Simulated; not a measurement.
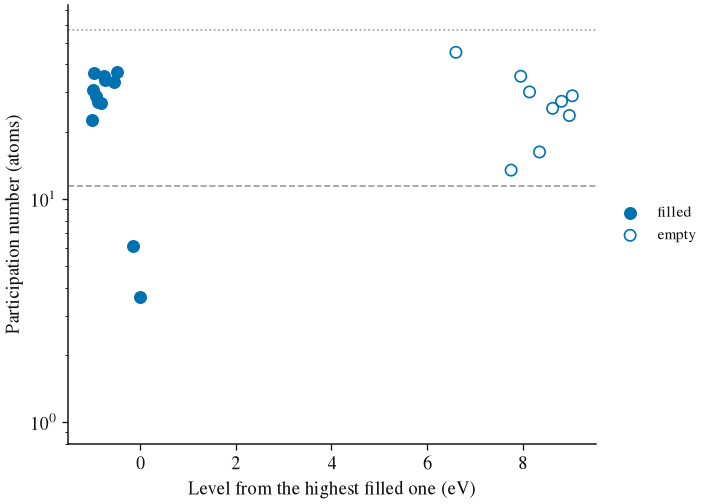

Levels near the gap of a 57-atom cell against the number of atoms over which each spreads (dotted: all atoms; dashed: a fifth of them). Host ZnAl₂O₄.

Structure: Zn₈Al₁₆O₃₃ (defect cell), 57 atoms in the cell.

Computed with an electronic-structure code: DFT, HSE06, PAW, plane waves, one k point, (0.25, 0.25, 0.25), 420 eV cutoff, Fermi-Dirac smearing of 0.01 eV.

Which of these levels are localised (under the dashed line)?

Answer. 2 of the 21 levels shown spread over less than a fifth of the cell: −0.14 eV (filled, over about 6 atoms, mostly O) and 0.00 eV (filled, over about 4 atoms, mostly O).

How far apart are the highest filled and the lowest empty level?

Answer. The lowest empty level lies 6.60 eV above the highest filled one.

One k point in a finite cell, so levels carry errors of tenths of an eV.

A run of the HSE06 single point behind this (57 atoms in its input) took 68 s on 8 threads of Intel Xeon Platinum 8375C. The host was shared with other jobs. The program was a development build.
